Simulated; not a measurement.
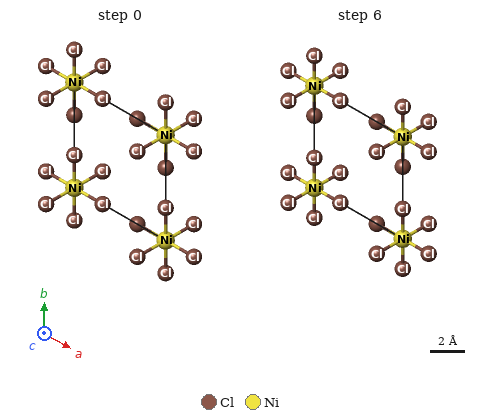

The structure of solid NiCl$_{3}$ (a generated structure, set up in P6_3/mcm) before (left) and after (right) a relaxation, at one scale.

Style: ball-and-stick. Shown: the cell of the calculation, reduced to other axes, along the c axis. Lengths and directions refer to the drawn axes.

Computed with DFT, PAW plane waves, PBEsol.

Input
```yaml
crystal:
  lattice:
    - [3.120684, 5.405178, 0.0]
    - [-3.120684, 5.405178, 0.0]
    - [0.0, 0.0, 5.632304]
  atoms:
    - { symbol: Cl, position: [0.31, 0.69, 0.25] }
    - { symbol: Cl, position: [0.31, 0.0, 0.75] }
    - { symbol: Cl, position: [0.0, 0.31, 0.25] }
    - { symbol: Cl, position: [0.69, 0.31, 0.75] }
    - { symbol: Cl, position: [0.69, 0.0, 0.25] }
    - { symbol: Cl, position: [0.0, 0.69, 0.75] }
    - { symbol: Ni, position: [0.0, 0.0, 0.0] }
    - { symbol: Ni, position: [0.0, 0.0, 0.5] }
  symmetry: { tolerance: 0.0003 }
kpoints:
  mp_grid: { grid: [5, 5, 4], shift: [0, 0, 0] }
magnetization:
  spin_polarized: false
scf:
  occupations: { method: fermi_dirac }
  n_extra_bands: 4
  mixing: { preconditioner: kerker }
hamiltonian:
  pseudopotentials: { kind: paw }
  xc: pbesol
basis:
  ecutwfc: 420
output:
  forces: true
  stress: true
  eigenvalues: true
relax:
  max_steps: 40
  cell: {}
```

Run as
```bash
dft run input.yaml --threads 1 --pin off --max-ram 2560MiB --backend cpu --events-out ev --progress --plain --runs-dir out
```

Summarise the run.

The largest moves relative to the cell, 0.099 Å, are those of Cl1, Cl2, Cl3, Cl4, Cl5 and Cl6. Cl1 goes along −a. Ni stays in place. Cell: a = b 6.241 → 6.043 Å (−3.2 %), c 5.632 → 5.585 Å (−0.8 %). Volume −7.0 %. Among the contacts that change: Cl1–Ni7 2.393 → 2.258 Å. Bond angles that change, for instance: Ni7–Cl2–Ni8 72.1° → 76.4°, Cl1–Ni7–Cl2 91.1° → 94.2°, Cl1–Ni7–Cl3 88.9° → 85.8°. The space group stays P6_3/mcm (No. 193). After 5 accepted moves (6 points after the start) the energy has fallen by 108 meV per atom. The largest force component goes from 1.5 to 0.0019 eV/Å. The pressure goes from −7.19 to 0.03 GPa. At 1 point the geometry stayed and the basis and grid were re-selected for the new cell (energy shift of 0.1 meV per atom at most each time). The run took 61 s on 1 thread of Arm Neoverse V1, on a shared host, peak memory 0.46 GiB.
